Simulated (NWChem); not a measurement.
Property calculation of C₇H₁₆ (part 1 of 3)

C₇H₁₆, SMILES CCC(C)C(C)C, computed with SVWN5/def2-SVP, RKS (NWChem 7.3.0).

The geometry comes from this level: PBE0-D4/def2-TZVP.

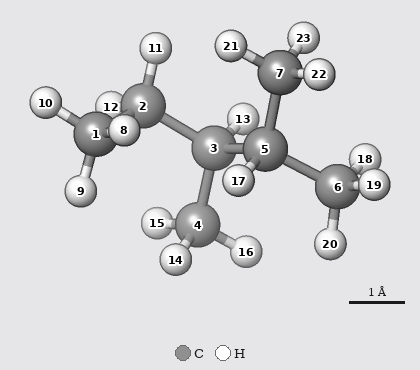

**Figure 1.** The input geometry (ball-and-stick view, seen at a tilt; atoms are numbered from 1 in the order of the input).

**The input**
```
start mymol
memory 2200 mb

geometry noautosym nocenter noautoz
  load format xyz mymol.xyz
end

basis spherical bse
  * library def2-SVP
end

dft
  xc slater vwn_5
  grid medium
  convergence energy 1e-08
  iterations 100
  mulliken
  noprint "final vectors analysis"
end

property
  dipole
  quadrupole
  mulliken
end

task dft property
```

**File mymol.xyz**
```
23

C     -1.024000     1.956100    -0.805900
C     -0.714300     0.581800    -1.379100
C     -0.433200    -0.511900    -0.342600
C     -1.693200    -0.831700     0.455100
C      0.761800    -0.194700     0.570600
C      1.072500    -1.349200     1.515600
C      2.011600     0.163100    -0.223200
H     -0.179700     2.361300    -0.242600
H     -1.886300     1.931800    -0.135400
H     -1.252500     2.665200    -1.604900
H      0.133600     0.660600    -2.065600
H     -1.560200     0.251900    -1.992200
H     -0.163000    -1.414600    -0.909800
H     -1.938300    -0.027800     1.155500
H     -2.549800    -0.962500    -0.211600
H     -1.588500    -1.750000     1.034400
H      0.489900     0.673400     1.186100
H      1.287600    -2.263300     0.951800
H      1.951600    -1.123500     2.124400
H      0.248200    -1.562800     2.197500
H      1.884000     1.069600    -0.817500
H      2.860000     0.325900     0.446100
H      2.282200    -0.648800    -0.906700
```

Launched with:
```bash
nwchem mymol.nw > mymol.out
```

**Output**
```
Northwest Computational Chemistry Package (NWChem) 7.3.0
             --------------------------------------------------------

           Job information
           ---------------

    nwchem branch   = 7.3.0
    use scalapack   = T
    input           = mymol.nw
    prefix          = mymol.
    data base       = ./mymol.db
    status          = startup
    nproc           =        1

           Memory information
           ------------------

    heap     =     72089598 doubles =      550.0 Mbytes
    stack    =     72089595 doubles =      550.0 Mbytes
    global   =    144179200 doubles =     1100.0 Mbytes (distinct from heap & stack)
    total    =    288358393 doubles =     2200.0 Mbytes
    verify   = yes
    hardfail = no

           Directory information
           ---------------------

  0 permanent = .
  0 scratch   = .

                                NWChem Input Module
                                -------------------

 Scaling coordinates for geometry "geometry" by  1.889725989
 (inverse scale =  0.529177249)

                             Geometry "geometry" -> ""
                             -------------------------

 Output coordinates in angstroms (scale by  1.889725989 to convert to a.u.)

  No.       Tag          Charge          X              Y              Z
 ---- ---------------- ---------- -------------- -------------- --------------
    1 C                    6.0000    -1.02400000     1.95610000    -0.80590000
    2 C                    6.0000    -0.71430000     0.58180000    -1.37910000
    3 C                    6.0000    -0.43320000    -0.51190000    -0.34260000
    4 C                    6.0000    -1.69320000    -0.83170000     0.45510000
    5 C                    6.0000     0.76180000    -0.19470000     0.57060000
    6 C                    6.0000     1.07250000    -1.34920000     1.51560000
    7 C                    6.0000     2.01160000     0.16310000    -0.22320000
    8 H                    1.0000    -0.17970000     2.36130000    -0.24260000
    9 H                    1.0000    -1.88630000     1.93180000    -0.13540000
   10 H                    1.0000    -1.25250000     2.66520000    -1.60490000
   11 H                    1.0000     0.13360000     0.66060000    -2.06560000
   12 H                    1.0000    -1.56020000     0.25190000    -1.99220000
   13 H                    1.0000    -0.16300000    -1.41460000    -0.90980000
   14 H                    1.0000    -1.93830000    -0.02780000     1.15550000
   15 H                    1.0000    -2.54980000    -0.96250000    -0.21160000
   16 H                    1.0000    -1.58850000    -1.75000000     1.03440000
   17 H                    1.0000     0.48990000     0.67340000     1.18610000
   18 H                    1.0000     1.28760000    -2.26330000     0.95180000
   19 H                    1.0000     1.95160000    -1.12350000     2.12440000
   20 H                    1.0000     0.24820000    -1.56280000     2.19750000
   21 H                    1.0000     1.88400000     1.06960000    -0.81750000
   22 H                    1.0000     2.86000000     0.32590000     0.44610000
   23 H                    1.0000     2.28220000    -0.64880000    -0.90670000

      Atomic Mass
      -----------

      C                 12.000000
      H                  1.007825

 Effective nuclear repulsion energy (a.u.)     339.5296034384

            Nuclear Dipole moment (a.u.)
            ----------------------------
        X                 Y               Z
 ---------------- ---------------- ----------------
    -0.1776342429    -1.7623584569    -1.9794879730

            XYZ format geometry
            -------------------
    23
 geometry
 C                    -1.02400000     1.95610000    -0.80590000
 C                    -0.71430000     0.58180000    -1.37910000
 C                    -0.43320000    -0.51190000    -0.34260000
 C                    -1.69320000    -0.83170000     0.45510000
 C                     0.76180000    -0.19470000     0.57060000
 C                     1.07250000    -1.34920000     1.51560000
 C                     2.01160000     0.16310000    -0.22320000
 H                    -0.17970000     2.36130000    -0.24260000
 H                    -1.88630000     1.93180000    -0.13540000
 H                    -1.25250000     2.66520000    -1.60490000
 H                     0.13360000     0.66060000    -2.06560000
 H                    -1.56020000     0.25190000    -1.99220000
 H                    -0.16300000    -1.41460000    -0.90980000
 H                    -1.93830000    -0.02780000     1.15550000
 H                    -2.54980000    -0.96250000    -0.21160000
 H                    -1.58850000    -1.75000000     1.03440000
 H                     0.48990000     0.67340000     1.18610000
 H                     1.28760000    -2.26330000     0.95180000
 H                     1.95160000    -1.12350000     2.12440000
 H                     0.24820000    -1.56280000     2.19750000
 H                     1.88400000     1.06960000    -0.81750000
 H                     2.86000000     0.32590000     0.44610000
 H                     2.28220000    -0.64880000    -0.90670000

 ==============================================================================
                                internuclear distances
 ------------------------------------------------------------------------------
       center one      |      center two      | atomic units |  angstroms
 ------------------------------------------------------------------------------
    2 C                |   1 C                |     2.87411  |     1.52091
    3 C                |   2 C                |     2.89660  |     1.53282
    4 C                |   3 C                |     2.88219  |     1.52519
    5 C                |   3 C                |     2.90464  |     1.53707
    6 C                |   5 C                |     2.87985  |     1.52395
    7 C                |   5 C                |     2.87843  |     1.52320
    8 H                |   1 C                |     2.06520  |     1.09286
    9 H                |   1 C                |     2.06467  |     1.09258
   10 H                |   1 C                |     2.06442  |     1.09244
   11 H                |   2 C                |     2.06701  |     1.09381
   12 H                |   2 C                |     2.07033  |     1.09557
   13 H                |   3 C                |     2.07835  |     1.09981
   14 H                |   4 C                |     2.06741  |     1.09402
   15 H                |   4 C                |     2.06609  |     1.09333
   16 H                |   4 C                |     2.06130  |     1.09079
   17 H                |   5 C                |     2.07558  |     1.09835
   18 H                |   6 C                |     2.06985  |     1.09532
   19 H                |   6 C                |     2.06525  |     1.09288
   20 H                |   6 C                |     2.06152  |     1.09091
   21 H                |   7 C                |     2.06250  |     1.09143
   22 H                |   7 C                |     2.06512  |     1.09282
   23 H                |   7 C                |     2.06973  |     1.09525
 ------------------------------------------------------------------------------
                         number of included internuclear distances:         22
 ==============================================================================

 ==============================================================================
                                 internuclear angles
 ------------------------------------------------------------------------------
        center 1       |       center 2       |       center 3       |  degrees
 ------------------------------------------------------------------------------
    2 C                |   1 C                |   8 H                |   111.84
    2 C                |   1 C                |   9 H                |   111.83
    2 C                |   1 C                |  10 H                |   110.70
    8 H                |   1 C                |   9 H                |   107.56
    8 H                |   1 C                |  10 H                |   107.33
    9 H                |   1 C                |  10 H                |   107.35
    1 C                |   2 C                |   3 C                |   115.29
    1 C                |   2 C                |  11 H                |   109.23
    1 C                |   2 C                |  12 H                |   109.01
    3 C                |   2 C                |  11 H                |   109.49
    3 C                |   2 C                |  12 H                |   107.77
   11 H                |   2 C                |  12 H                |   105.60
    2 C                |   3 C                |   4 C                |   110.60
    2 C                |   3 C                |   5 C                |   113.40
    2 C                |   3 C                |  13 H                |   106.38
    4 C                |   3 C                |   5 C                |   112.01
    4 C                |   3 C                |  13 H                |   107.49
    5 C                |   3 C                |  13 H                |   106.55
    3 C                |   4 C                |  14 H                |   111.46
    3 C                |   4 C                |  15 H                |   110.70
    3 C                |   4 C                |  16 H                |   112.02
   14 H                |   4 C                |  15 H                |   107.62
   14 H                |   4 C                |  16 H                |   107.46
   15 H                |   4 C                |  16 H                |   107.36
    3 C                |   5 C                |   6 C                |   111.75
    3 C                |   5 C                |   7 C                |   112.13
    3 C                |   5 C                |  17 H                |   107.67
    6 C                |   5 C                |   7 C                |   109.50
    6 C                |   5 C                |  17 H                |   107.56
    7 C                |   5 C                |  17 H                |   108.03
    5 C                |   6 C                |  18 H                |   110.68
    5 C                |   6 C                |  19 H                |   110.67
    5 C                |   6 C                |  20 H                |   112.45
   18 H                |   6 C                |  19 H                |   107.53
   18 H                |   6 C                |  20 H                |   107.86
   19 H                |   6 C                |  20 H                |   107.46
    5 C                |   7 C                |  21 H                |   112.52
    5 C                |   7 C                |  22 H                |   110.66
    5 C                |   7 C                |  23 H                |   110.72
   21 H                |   7 C                |  22 H                |   107.49
   21 H                |   7 C                |  23 H                |   107.74
   22 H                |   7 C                |  23 H                |   107.51
 ------------------------------------------------------------------------------
                            number of included internuclear angles:         42
 ==============================================================================

 Summary of "ao basis" -> "" (spherical)
 ------------------------------------------------------------------------------
       Tag                 Description            Shells   Functions and Types
 ---------------- ------------------------------  ------  ---------------------
 *                          def2-SVP                  on all atoms

                              NWChem Property Module
                              ----------------------

  itol2e modified to match energy
  convergence criterion.

                                 NWChem DFT Module
                                 -----------------

                      Basis "ao basis" -> "ao basis" (spherical)
                      -----
  [basis functions not shown]

 Summary of "ao basis" -> "ao basis" (spherical)
 ------------------------------------------------------------------------------
       Tag                 Description            Shells   Functions and Types
 ---------------- ------------------------------  ------  ---------------------
 C                          def2-SVP                 6       14   3s2p1d
 H                          def2-SVP                 3        5   2s1p

 Summary of "ao basis" -> "ao basis" (spherical)
```

Time and hardware: the NWChem run behind this (23 atoms in its input) took 46 s on one thread of Intel Xeon 6975P-C (Granite Rapids). The host was shared, so the time is rough.
